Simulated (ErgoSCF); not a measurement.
# BClO (boron chloride oxide) at 6 levels

We compute a comparison of 6 runs (HF/3-21G, HF/def2-SVP, B3LYP/3-21G, B3LYP/6-31G*, PBE/def2-SVP, PBE0/def2-SVP) of BClO (boron chloride oxide). 

The calculation is run with ErgoSCF 3.8.

1 further run of the same task is left out (set aside as unsound or not needed).

### Step 1. Starting point

The species is BClO (3 atoms), meant as a singlet with charge 0. As SMILES, `O=BCl`. The shape is that of a GFN2-xTB optimisation.

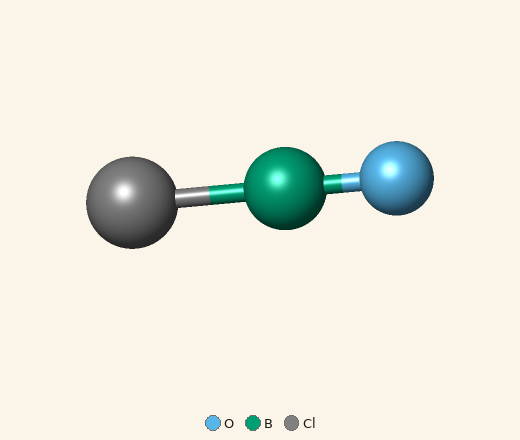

The structure, seen from a chosen angle (oxygen blue, boron teal, chlorine grey).

### Step 2. A single-point energy at HF/3-21G (run 1)

run.inp reads:

```
set_nthreads("env")
molecule_inline Angstrom
O      1.019560     0.606200     0.626990
B      0.113080     0.066620     0.069470
Cl    -1.132640    -0.672810    -0.696460
EOF
scf.use_diagonalization = 1
spin_polarization = 0
scf.output_mulliken_pop = 1
tmpdir = "."
basis = "3-21G"
scf.max_number_of_iterations = 120
run "HF"
```

The basis set 3-21G is read from a file made from the Basis Set Exchange's data (not shown).

On the command line:

```sh
$ ergo < run.inp
```

Output:

```text
[...]
INSC SCF_general constructor, number of basis functions: 31
[...]
INSC Energy   1 =       -373.38886076573
[...]
INDE E_LUMO =          0.17235506670
[...]
INSC Energy  18 =       -556.35654971181  ( diff     -0.000000000002956 )
[...]
RESC CONVERGED after  18 iterations.
RESC FINAL ENERGY:       -556.35654971181
[...]
INSC SCF: dipole_moment_x [atomic units] =      -0.55655298
INSC SCF: dipole_moment_y [atomic units] =      -0.33194422
INSC SCF: dipole_moment_z [atomic units] =      -0.34237586
[...]
```

Wall time 1.5 s (1 thread of Arm Neoverse V1, shared host); peak memory 0.26 GiB.

### Step 3. The energy at HF/def2-SVP (run 2)

geom.xyz reads:

```xyz
3
BClO
O      1.019560     0.606200     0.626990
B      0.113080     0.066620     0.069470
Cl    -1.132640    -0.672810    -0.696460
```

run.inp reads:

```
set_nthreads(1)
tmpdir = "."
scf.output_mulliken_pop = 1
scf.max_number_of_iterations = 120
scf.use_diagonalization = 1
basis = "def2-SVP"
molecule "geom.xyz"
run "HF"
```

The basis set def2-SVP is read from a file made from the Basis Set Exchange's data (not shown).

On the command line:

```sh
$ ergo run.inp
```

Output:

```text
[...]
INSC SCF_general constructor, number of basis functions: 46
[...]
INSC Energy   1 =       -283.27705569038
[...]
INDE E_LUMO =          0.14883241005
[...]
INSC Energy  20 =       -558.90388156898  ( diff     -0.000000000000568 )
[...]
RESC CONVERGED after  20 iterations.
RESC FINAL ENERGY:       -558.90388156898
[...]
INSC SCF: dipole_moment_x [atomic units] =      -0.89042671
INSC SCF: dipole_moment_y [atomic units] =      -0.53031373
INSC SCF: dipole_moment_z [atomic units] =      -0.54767936
[...]
```

It took 6.9 s on 1 thread of Arm Neoverse V1, shared host; peak memory 0.26 GiB.

Runs 3 to 5 aren't shown in full; the table further down has their settings and results.

### Step 4. The energy at PBE0/def2-SVP (run 6)

geom.xyz is that of step 3.

job.ego reads:

```
set_nthreads(1)
molecule "geom.xyz"
scf.max_number_of_iterations = 120
tmpdir = "."
XC.angint = 41
basis = "def2-SVP"
XC.sparse_mode = 0
scf.output_mulliken_pop = 1
scf.use_diagonalization = 1
XC.radint = 1e-11
run "PBE0"
```

The basis set def2-SVP is read from a file made from the Basis Set Exchange's data (not shown).

On the command line:

```sh
$ ergo job.ego
```

Output:

```text
[...]
INDF Weighted mixed functional:
[...]
INSC Energy   1 =       -290.14342302870
[...]
INDE E_LUMO =          0.02993468937
[...]
INSC Energy  28 =       -559.86406645852  ( diff     -0.000000000002160 )
[...]
RESC CONVERGED after  28 iterations.
RESC FINAL ENERGY:       -559.86406645852
[...]
INSC SCF: dipole_moment_x [atomic units] =      -0.77433770
INSC SCF: dipole_moment_y [atomic units] =      -0.46099103
INSC SCF: dipole_moment_z [atomic units] =      -0.47625532
[...]
```

It took 13 s on 1 thread of Arm Neoverse V1, shared host; peak memory 0.26 GiB.

### Step 5. The series

```tsv
run	level	integration grid	radint	energy (Eh)	dipole moment (D)	wall time
1	HF/3-21G	–	–	-556.356550	1.86	1.5 s
2	HF/def2-SVP	–	–	-558.903882	2.98	6.9 s
3	B3LYP/3-21G	Turbo	1e-11	-557.585443	1.57	4.2 s
4	B3LYP/6-31G* (spherical functions)	Turbo	1e-11	-560.341547	2.33	21 s
5	PBE/def2-SVP	Turbo	1e-11	-559.827136	2.47	8.7 s
6	PBE0/def2-SVP	Turbo	1e-11	-559.864066	2.59	13 s
```

### Step 6. Outcome

| quantity | value |
| --- | --- |
| run 6: total energy | -559.86407 Eh |
| run 6: dipole moment | 2.59 D |

The dipole moment (its size) runs from 1.57 D (B3LYP/3-21G) to 2.98 D (HF/def2-SVP). The two ends differ in method and basis. Totals of different functionals can't be ranked against each other. All runs together took 55 s, the longest 21 s.
